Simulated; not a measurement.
# Molecular dynamics of ZnH$_{2}$ClF (part 1 of 3)

The run: molecular dynamics of ZnH$_{2}$ClF. Method and program: RHF/def2-SVP.

It belongs to a series of runs on one base structure; here: dynamics from the highest image of the converged band. Figures and captions count atoms from 1; the log counts them from 0 in places.

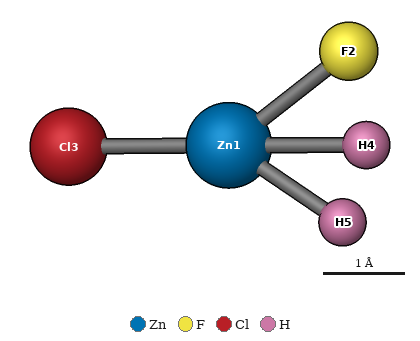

The starting structure (ball-and-stick view, seen at a tilt; atoms are numbered from 1 in the order of the input). Sticks mark near contacts. Bond lengths as drawn: Cl–Zn 2.14 Å, F–Zn 1.96 Å and H–Zn 1.82 to 1.84 Å.

### Input
```yaml
crystal:
  periodic: [false, false, false]
  atoms:
    - { symbol: Zn, position_ang: [-0.11195, -0.471297, -0.295282] }
    - { symbol: F, position_ang: [0.927857, 0.371588, 1.132212] }
    - { symbol: Cl, position_ang: [-0.421014, -2.300834, -1.359302] }
    - { symbol: H, position_ang: [0.157338, 1.11481, 0.60337] }
    - { symbol: H, position_ang: [-0.552229, 1.285733, -0.080997] }
basis:
  gaussian: { orbitals: def2-SVP }
hamiltonian:
  xc: hf
md:
  timestep: 0.5
  n_steps: 200
  ensemble: nve
  temperature: 300.0
  initial_velocities: maxwell_boltzmann
  seed: 5887
```

Command:
```bash
dft run input.yaml --threads 1 --pin off --max-ram 2048MiB --backend cpu --events-out ev --progress --plain --runs-dir out
```

### What the program printed
```
Engine: dft, aarch64-unknown-linux-gnu
Functional definition: HF
  exchange = exact_x
  correlation = 0
737 factors; integrals over basis functions are off by at most 2.2e-4 eV
mean field evaluation 1: about -63602.7133 eV, gradient 3.1e1 eV
mean field evaluation 2: about -63602.8824 eV, gradient 3.1e1 eV
mean field evaluation 4: about -63605.0456 eV, gradient 2.1e0 eV
mean field evaluation 8: about -63605.0684 eV, gradient 2.5e-1 eV
mean field -63605.06856568 eV, -2337.4431567248 hartree, gradient 2.3e-5 eV, S^2 0.000000; 0 other end points of the search recorded, 0 dependent functions left out
the calculation of the forces begins
reference -63605.06856568 eV, -2337.4431567248 hartree; 29, 29 occupied and 44, 44 virtual orbitals, 737 factors
md step     0: t =     0.00 fs  T =   300.0 K  F+E_penalty+E_count = -63605.06856568 eV  E_kin = 0.116334 eV  conserved = -63604.95223168 eV  (40 SCF iters)
these checks for a lower state are left out or cut short: starts, cluster_reference, orbital_swaps, neighbouring_geometries, increment
737 factors; integrals over basis functions are off by at most 2.2e-4 eV
mean field evaluation 16: about -63604.8194 eV, gradient 1.3e0 eV
mean field -63605.06800477 eV, -2337.4431361117 hartree, gradient 9.0e-6 eV, S^2 0.000000; 0 other end points of the search recorded, 0 dependent functions left out
the calculation of the forces begins
reference -63605.06800477 eV, -2337.4431361117 hartree; 29, 29 occupied and 44, 44 virtual orbitals, 737 factors
md step     1: t =     0.50 fs  T =   298.6 K  F+E_penalty+E_count = -63605.06800477 eV  E_kin = 0.115775 eV  conserved = -63604.95222942 eV  (39 SCF iters)
[... from here on the SCF iterations and repeated set-up lines of each step are left out, up to the last step ...]
md step     2: t =     1.00 fs  T =   293.7 K  F+E_penalty+E_count = -63605.06612276 eV  E_kin = 0.113908 eV  conserved = -63604.95221445 eV  (39 SCF iters)
md step     3: t =     1.50 fs  T =   286.2 K  F+E_penalty+E_count = -63605.06316729 eV  E_kin = 0.110980 eV  conserved = -63604.95218725 eV  (39 SCF iters)
md step     4: t =     2.00 fs  T =   277.0 K  F+E_penalty+E_count = -63605.05957885 eV  E_kin = 0.107430 eV  conserved = -63604.95214921 eV  (39 SCF iters)
md step     5: t =     2.50 fs  T =   267.8 K  F+E_penalty+E_count = -63605.05596864 eV  E_kin = 0.103867 eV  conserved = -63604.95210193 eV  (38 SCF iters)
md step     6: t =     3.00 fs  T =   260.6 K  F+E_penalty+E_count = -63605.05308966 eV  E_kin = 0.101041 eV  conserved = -63604.95204839 eV  (38 SCF iters)
md step     7: t =     3.50 fs  T =   257.4 K  F+E_penalty+E_count = -63605.05180009 eV  E_kin = 0.099810 eV  conserved = -63604.95199038 eV  (38 SCF iters)
md step     8: t =     4.00 fs  T =   260.7 K  F+E_penalty+E_count = -63605.05303171 eV  E_kin = 0.101102 eV  conserved = -63604.95192984 eV  (38 SCF iters)
md step     9: t =     4.50 fs  T =   273.1 K  F+E_penalty+E_count = -63605.05776189 eV  E_kin = 0.105893 eV  conserved = -63604.95186848 eV  (39 SCF iters)
md step    10: t =     5.00 fs  T =   297.0 K  F+E_penalty+E_count = -63605.06699039 eV  E_kin = 0.115182 eV  conserved = -63604.95180863 eV  (39 SCF iters)
md step    11: t =     5.50 fs  T =   335.1 K  F+E_penalty+E_count = -63605.08170970 eV  E_kin = 0.129955 eV  conserved = -63604.95175516 eV  (37 SCF iters)
md step    12: t =     6.00 fs  T =   389.7 K  F+E_penalty+E_count = -63605.10284070 eV  E_kin = 0.151122 eV  conserved = -63604.95171903 eV  (37 SCF iters)
md step    13: t =     6.50 fs  T =   462.5 K  F+E_penalty+E_count = -63605.13108182 eV  E_kin = 0.179359 eV  conserved = -63604.95172282 eV  (38 SCF iters)
md step    14: t =     7.00 fs  T =   553.9 K  F+E_penalty+E_count = -63605.16659527 eV  E_kin = 0.214789 eV  conserved = -63604.95180612 eV  (38 SCF iters)
md step    15: t =     7.50 fs  T =   661.3 K  F+E_penalty+E_count = -63605.20845923 eV  E_kin = 0.256434 eV  conserved = -63604.95202529 eV  (37 SCF iters)
md step    16: t =     8.00 fs  T =   777.5 K  F+E_penalty+E_count = -63605.25391755 eV  E_kin = 0.301488 eV  conserved = -63604.95243002 eV  (38 SCF iters)
md step    17: t =     8.50 fs  T =   889.1 K  F+E_penalty+E_count = -63605.29779271 eV  E_kin = 0.344793 eV  conserved = -63604.95299924 eV  (37 SCF iters)
md step    18: t =     9.00 fs  T =   978.6 K  F+E_penalty+E_count = -63605.33302278 eV  E_kin = 0.379488 eV  conserved = -63604.95353453 eV  (37 SCF iters)
md step    19: t =     9.50 fs  T =  1031.8 K  F+E_penalty+E_count = -63605.35373251 eV  E_kin = 0.400109 eV  conserved = -63604.95362379 eV  (37 SCF iters)
md step    20: t =    10.00 fs  T =  1052.4 K  F+E_penalty+E_count = -63605.36100379 eV  E_kin = 0.408093 eV  conserved = -63604.95291101 eV  (37 SCF iters)
md step    21: t =    10.50 fs  T =  1071.3 K  F+E_penalty+E_count = -63605.36711888 eV  E_kin = 0.415418 eV  conserved = -63604.95170083 eV  (36 SCF iters)
md step    22: t =    11.00 fs  T =  1132.3 K  F+E_penalty+E_count = -63605.39019278 eV  E_kin = 0.439082 eV  conserved = -63604.95111041 eV  (37 SCF iters)
md step    23: t =    11.50 fs  T =  1254.3 K  F+E_penalty+E_count = -63605.43835098 eV  E_kin = 0.486406 eV  conserved = -63604.95194518 eV  (37 SCF iters)
md step    24: t =    12.00 fs  T =  1406.7 K  F+E_penalty+E_count = -63605.49908420 eV  E_kin = 0.545495 eV  conserved = -63604.95358894 eV  (37 SCF iters)
md step    25: t =    12.50 fs  T =  1530.2 K  F+E_penalty+E_count = -63605.54811893 eV  E_kin = 0.593393 eV  conserved = -63604.95472552 eV  (36 SCF iters)
md step    26: t =    13.00 fs  T =  1582.0 K  F+E_penalty+E_count = -63605.56821199 eV  E_kin = 0.613485 eV  conserved = -63604.95472729 eV  (37 SCF iters)
md step    27: t =    13.50 fs  T =  1560.2 K  F+E_penalty+E_count = -63605.55888066 eV  E_kin = 0.605010 eV  conserved = -63604.95387075 eV  (36 SCF iters)
md step    28: t =    14.00 fs  T =  1496.5 K  F+E_penalty+E_count = -63605.53303009 eV  E_kin = 0.580295 eV  conserved = -63604.95273484 eV  (37 SCF iters)
md step    29: t =    14.50 fs  T =  1435.4 K  F+E_penalty+E_count = -63605.50838292 eV  E_kin = 0.556612 eV  conserved = -63604.95177086 eV  (38 SCF iters)
md step    30: t =    15.00 fs  T =  1415.8 K  F+E_penalty+E_count = -63605.50026769 eV  E_kin = 0.549035 eV  conserved = -63604.95123222 eV  (37 SCF iters)
md step    31: t =    15.50 fs  T =  1459.7 K  F+E_penalty+E_count = -63605.51730468 eV  E_kin = 0.566056 eV  conserved = -63604.95124887 eV  (37 SCF iters)
md step    32: t =    16.00 fs  T =  1566.1 K  F+E_penalty+E_count = -63605.55916262 eV  E_kin = 0.607284 eV  conserved = -63604.95187828 eV  (37 SCF iters)
md step    33: t =    16.50 fs  T =  1708.9 K  F+E_penalty+E_count = -63605.61574123 eV  E_kin = 0.662677 eV  conserved = -63604.95306463 eV  (37 SCF iters)
md step    34: t =    17.00 fs  T =  1841.3 K  F+E_penalty+E_count = -63605.66848258 eV  E_kin = 0.714005 eV  conserved = -63604.95447739 eV  (37 SCF iters)
md step    35: t =    17.50 fs  T =  1910.2 K  F+E_penalty+E_count = -63605.69610127 eV  E_kin = 0.740754 eV  conserved = -63604.95534689 eV  (37 SCF iters)
md step    36: t =    18.00 fs  T =  1887.6 K  F+E_penalty+E_count = -63605.68664392 eV  E_kin = 0.731955 eV  conserved = -63604.95468881 eV  (37 SCF iters)
md step    37: t =    18.50 fs  T =  1802.3 K  F+E_penalty+E_count = -63605.65131060 eV  E_kin = 0.698882 eV  conserved = -63604.95242811 eV  (37 SCF iters)
md step    38: t =    19.00 fs  T =  1736.1 K  F+E_penalty+E_count = -63605.62365304 eV  E_kin = 0.673209 eV  conserved = -63604.95044417 eV  (38 SCF iters)
md step    39: t =    19.50 fs  T =  1756.3 K  F+E_penalty+E_count = -63605.63198561 eV  E_kin = 0.681063 eV  conserved = -63604.95092306 eV  (37 SCF iters)
md step    40: t =    20.00 fs  T =  1846.8 K  F+E_penalty+E_count = -63605.66947876 eV  E_kin = 0.716166 eV  conserved = -63604.95331259 eV  (37 SCF iters)
md step    41: t =    20.50 fs  T =  1925.1 K  F+E_penalty+E_count = -63605.70164262 eV  E_kin = 0.746505 eV  conserved = -63604.95513771 eV  (35 SCF iters)
md step    42: t =    21.00 fs  T =  1922.7 K  F+E_penalty+E_count = -63605.70077117 eV  E_kin = 0.745603 eV  conserved = -63604.95516816 eV  (36 SCF iters)
md step    43: t =    21.50 fs  T =  1833.9 K  F+E_penalty+E_count = -63605.66509875 eV  E_kin = 0.711146 eV  conserved = -63604.95395253 eV  (36 SCF iters)
md step    44: t =    22.00 fs  T =  1701.9 K  F+E_penalty+E_count = -63605.61243072 eV  E_kin = 0.659946 eV  conserved = -63604.95248436 eV  (37 SCF iters)
md step    45: t =    22.50 fs  T =  1583.7 K  F+E_penalty+E_count = -63605.56550719 eV  E_kin = 0.614110 eV  conserved = -63604.95139708 eV  (37 SCF iters)
md step    46: t =    23.00 fs  T =  1523.3 K  F+E_penalty+E_count = -63605.54166241 eV  E_kin = 0.590717 eV  conserved = -63604.95094502 eV  (37 SCF iters)
md step    47: t =    23.50 fs  T =  1539.5 K  F+E_penalty+E_count = -63605.54818421 eV  E_kin = 0.596985 eV  conserved = -63604.95119891 eV  (37 SCF iters)
md step    48: t =    24.00 fs  T =  1621.5 K  F+E_penalty+E_count = -63605.58092013 eV  E_kin = 0.628778 eV  conserved = -63604.95214201 eV  (37 SCF iters)
md step    49: t =    24.50 fs  T =  1730.8 K  F+E_penalty+E_count = -63605.62477303 eV  E_kin = 0.671176 eV  conserved = -63604.95359735 eV  (37 SCF iters)
md step    50: t =    25.00 fs  T =  1810.7 K  F+E_penalty+E_count = -63605.65717431 eV  E_kin = 0.702162 eV  conserved = -63604.95501263 eV  (37 SCF iters)
md step    51: t =    25.50 fs  T =  1810.5 K  F+E_penalty+E_count = -63605.65742309 eV  E_kin = 0.702069 eV  conserved = -63604.95535456 eV  (38 SCF iters)
md step    52: t =    26.00 fs  T =  1724.1 K  F+E_penalty+E_count = -63605.62233664 eV  E_kin = 0.668587 eV  conserved = -63604.95375004 eV  (37 SCF iters)
md step    53: t =    26.50 fs  T =  1615.4 K  F+E_penalty+E_count = -63605.57745552 eV  E_kin = 0.626413 eV  conserved = -63604.95104227 eV  (37 SCF iters)
md step    54: t =    27.00 fs  T =  1580.0 K  F+E_penalty+E_count = -63605.56265784 eV  E_kin = 0.612702 eV  conserved = -63604.94995549 eV  (37 SCF iters)
md step    55: t =    27.50 fs  T =  1654.8 K  F+E_penalty+E_count = -63605.59348956 eV  E_kin = 0.641696 eV  conserved = -63604.95179350 eV  (38 SCF iters)
md step    56: t =    28.00 fs  T =  1776.7 K  F+E_penalty+E_count = -63605.64343106 eV  E_kin = 0.688967 eV  conserved = -63604.95446412 eV  (38 SCF iters)
md step    57: t =    28.50 fs  T =  1848.8 K  F+E_penalty+E_count = -63605.67248007 eV  E_kin = 0.716936 eV  conserved = -63604.95554364 eV  (28 SCF iters)
md step    58: t =    29.00 fs  T =  1824.9 K  F+E_penalty+E_count = -63605.66245724 eV  E_kin = 0.707666 eV  conserved = -63604.95479141 eV  (28 SCF iters)
md step    59: t =    29.50 fs  T =  1726.9 K  F+E_penalty+E_count = -63605.62290219 eV  E_kin = 0.669644 eV  conserved = -63604.95325781 eV  (28 SCF iters)
md step    60: t =    30.00 fs  T =  1611.2 K  F+E_penalty+E_count = -63605.57666657 eV  E_kin = 0.624795 eV  conserved = -63604.95187116 eV  (28 SCF iters)
md step    61: t =    30.50 fs  T =  1532.6 K  F+E_penalty+E_count = -63605.54537818 eV  E_kin = 0.594296 eV  conserved = -63604.95108178 eV  (30 SCF iters)
md step    62: t =    31.00 fs  T =  1523.1 K  F+E_penalty+E_count = -63605.54165771 eV  E_kin = 0.590645 eV  conserved = -63604.95101225 eV  (29 SCF iters)
md step    63: t =    31.50 fs  T =  1585.2 K  F+E_penalty+E_count = -63605.56641992 eV  E_kin = 0.614712 eV  conserved = -63604.95170818 eV  (30 SCF iters)
md step    64: t =    32.00 fs  T =  1690.3 K  F+E_penalty+E_count = -63605.60852741 eV  E_kin = 0.655479 eV  conserved = -63604.95304800 eV  (28 SCF iters)
md step    65: t =    32.50 fs  T =  1785.9 K  F+E_penalty+E_count = -63605.64713413 eV  E_kin = 0.692524 eV  conserved = -63604.95461056 eV  (39 SCF iters)
md step    66: t =    33.00 fs  T =  1814.7 K  F+E_penalty+E_count = -63605.65915283 eV  E_kin = 0.703707 eV  conserved = -63604.95544631 eV  (39 SCF iters)
md step    67: t =    33.50 fs  T =  1753.0 K  F+E_penalty+E_count = -63605.63419900 eV  E_kin = 0.679784 eV  conserved = -63604.95441542 eV  (38 SCF iters)
md step    68: t =    34.00 fs  T =  1646.9 K  F+E_penalty+E_count = -63605.59029534 eV  E_kin = 0.638629 eV  conserved = -63604.95166668 eV  (39 SCF iters)
md step    69: t =    34.50 fs  T =  1596.7 K  F+E_penalty+E_count = -63605.56892460 eV  E_kin = 0.619182 eV  conserved = -63604.94974263 eV  (39 SCF iters)
md step    70: t =    35.00 fs  T =  1668.5 K  F+E_penalty+E_count = -63605.59794529 eV  E_kin = 0.647026 eV  conserved = -63604.95091883 eV  (38 SCF iters)
md step    71: t =    35.50 fs  T =  1821.8 K  F+E_penalty+E_count = -63605.66030833 eV  E_kin = 0.706470 eV  conserved = -63604.95383833 eV  (38 SCF iters)
md step    72: t =    36.00 fs  T =  1952.0 K  F+E_penalty+E_count = -63605.71252609 eV  E_kin = 0.756957 eV  conserved = -63604.95556925 eV  (38 SCF iters)
md step    73: t =    36.50 fs  T =  1988.8 K  F+E_penalty+E_count = -63605.72643953 eV  E_kin = 0.771227 eV  conserved = -63604.95521263 eV  (38 SCF iters)
md step    74: t =    37.00 fs  T =  1936.8 K  F+E_penalty+E_count = -63605.70478282 eV  E_kin = 0.751065 eV  conserved = -63604.95371770 eV  (38 SCF iters)
md step    75: t =    37.50 fs  T =  1848.6 K  F+E_penalty+E_count = -63605.66904511 eV  E_kin = 0.716853 eV  conserved = -63604.95219179 eV  (38 SCF iters)
md step    76: t =    38.00 fs  T =  1783.0 K  F+E_penalty+E_count = -63605.64264790 eV  E_kin = 0.691424 eV  conserved = -63604.95122384 eV  (41 SCF iters)
md step    77: t =    38.50 fs  T =  1779.1 K  F+E_penalty+E_count = -63605.64091428 eV  E_kin = 0.689901 eV  conserved = -63604.95101343 eV  (27 SCF iters)
md step    78: t =    39.00 fs  T =  1845.4 K  F+E_penalty+E_count = -63605.66720145 eV  E_kin = 0.715607 eV  conserved = -63604.95159480 eV  (29 SCF iters)
md step    79: t =    39.50 fs  T =  1958.1 K  F+E_penalty+E_count = -63605.71221655 eV  E_kin = 0.759330 eV  conserved = -63604.95288607 eV  (44 SCF iters)
md step    80: t =    40.00 fs  T =  2066.4 K  F+E_penalty+E_count = -63605.75582814 eV  E_kin = 0.801305 eV  conserved = -63604.95452303 eV  (39 SCF iters)
md step    81: t =    40.50 fs  T =  2109.6 K  F+E_penalty+E_count = -63605.77368563 eV  E_kin = 0.818070 eV  conserved = -63604.95561555 eV  (38 SCF iters)
md step    82: t =    41.00 fs  T =  2054.3 K  F+E_penalty+E_count = -63605.75154028 eV  E_kin = 0.796612 eV  conserved = -63604.95492800 eV  (38 SCF iters)
md step    83: t =    41.50 fs  T =  1935.4 K  F+E_penalty+E_count = -63605.70277288 eV  E_kin = 0.750525 eV  conserved = -63604.95224824 eV  (38 SCF iters)
md step    84: t =    42.00 fs  T =  1853.7 K  F+E_penalty+E_count = -63605.66868763 eV  E_kin = 0.718830 eV  conserved = -63604.94985745 eV  (39 SCF iters)
md step    85: t =    42.50 fs  T =  1892.2 K  F+E_penalty+E_count = -63605.68425350 eV  E_kin = 0.733754 eV  conserved = -63604.95049928 eV  (38 SCF iters)
md step    86: t =    43.00 fs  T =  2029.1 K  F+E_penalty+E_count = -63605.74020806 eV  E_kin = 0.786825 eV  conserved = -63604.95338273 eV  (38 SCF iters)
md step    87: t =    43.50 fs  T =  2162.0 K  F+E_penalty+E_count = -63605.79385347 eV  E_kin = 0.838398 eV  conserved = -63604.95545589 eV  (38 SCF iters)
md step    88: t =    44.00 fs  T =  2210.6 K  F+E_penalty+E_count = -63605.81253511 eV  E_kin = 0.857217 eV  conserved = -63604.95531834 eV  (38 SCF iters)
md step    89: t =    44.50 fs  T =  2170.1 K  F+E_penalty+E_count = -63605.79536920 eV  E_kin = 0.841518 eV  conserved = -63604.95385123 eV  (38 SCF iters)
md step    90: t =    45.00 fs  T =  2090.7 K  F+E_penalty+E_count = -63605.76299566 eV  E_kin = 0.810740 eV  conserved = -63604.95225593 eV  (39 SCF iters)
md step    91: t =    45.50 fs  T =  2033.2 K  F+E_penalty+E_count = -63605.73966013 eV  E_kin = 0.788446 eV  conserved = -63604.95121383 eV  (39 SCF iters)
md step    92: t =    46.00 fs  T =  2039.3 K  F+E_penalty+E_count = -63605.74176643 eV  E_kin = 0.790806 eV  conserved = -63604.95096080 eV  (40 SCF iters)
md step    93: t =    46.50 fs  T =  2119.2 K  F+E_penalty+E_count = -63605.77332730 eV  E_kin = 0.821788 eV  conserved = -63604.95153919 eV  (41 SCF iters)
md step    94: t =    47.00 fs  T =  2249.3 K  F+E_penalty+E_count = -63605.82508608 eV  E_kin = 0.872218 eV  conserved = -63604.95286815 eV  (41 SCF iters)
md step    95: t =    47.50 fs  T =  2376.7 K  F+E_penalty+E_count = -63605.87624416 eV  E_kin = 0.921645 eV  conserved = -63604.95459908 eV  (40 SCF iters)
md step    96: t =    48.00 fs  T =  2437.0 K  F+E_penalty+E_count = -63605.90088601 eV  E_kin = 0.945036 eV  conserved = -63604.95585035 eV  (39 SCF iters)
md step    97: t =    48.50 fs  T =  2390.4 K  F+E_penalty+E_count = -63605.88228118 eV  E_kin = 0.926948 eV  conserved = -63604.95533346 eV  (39 SCF iters)
md step    98: t =    49.00 fs  T =  2266.0 K  F+E_penalty+E_count = -63605.83137571 eV  E_kin = 0.878694 eV  conserved = -63604.95268155 eV  (39 SCF iters)
md step    99: t =    49.50 fs  T =  2164.1 K  F+E_penalty+E_count = -63605.78929274 eV  E_kin = 0.839202 eV  conserved = -63604.95009053 eV  (39 SCF iters)
md step   100: t =    50.00 fs  T =  2175.2 K  F+E_penalty+E_count = -63605.79398950 eV  E_kin = 0.843481 eV  conserved = -63604.95050879 eV  (39 SCF iters)
md step   101: t =    50.50 fs  T =  2285.0 K  F+E_penalty+E_count = -63605.83943453 eV  E_kin = 0.886065 eV  conserved = -63604.95336927 eV  (38 SCF iters)
md step   102: t =    51.00 fs  T =  2392.6 K  F+E_penalty+E_count = -63605.88330633 eV  E_kin = 0.927816 eV  conserved = -63604.95549032 eV  (62 SCF iters)
md step   103: t =    51.50 fs  T =  2414.5 K  F+E_penalty+E_count = -63605.89169298 eV  E_kin = 0.936301 eV  conserved = -63604.95539206 eV  (39 SCF iters)
md step   104: t =    52.00 fs  T =  2344.2 K  F+E_penalty+E_count = -63605.86293688 eV  E_kin = 0.909047 eV  conserved = -63604.95389019 eV  (39 SCF iters)
md step   105: t =    52.50 fs  T =  2232.8 K  F+E_penalty+E_count = -63605.81808540 eV  E_kin = 0.865848 eV  conserved = -63604.95223768 eV  (39 SCF iters)
md step   106: t =    53.00 fs  T =  2143.2 K  F+E_penalty+E_count = -63605.78223858 eV  E_kin = 0.831084 eV  conserved = -63604.95115408 eV  (40 SCF iters)
md step   107: t =    53.50 fs  T =  2118.7 K  F+E_penalty+E_count = -63605.77249323 eV  E_kin = 0.821608 eV  conserved = -63604.95088566 eV  (41 SCF iters)
md step   108: t =    54.00 fs  T =  2170.6 K  F+E_penalty+E_count = -63605.79318978 eV  E_kin = 0.841722 eV  conserved = -63604.95146828 eV  (40 SCF iters)
```

Timing: the run behind this (5 atoms in its input) took 2.8 min of wall time on one thread (processor not recorded). The program was a development build.
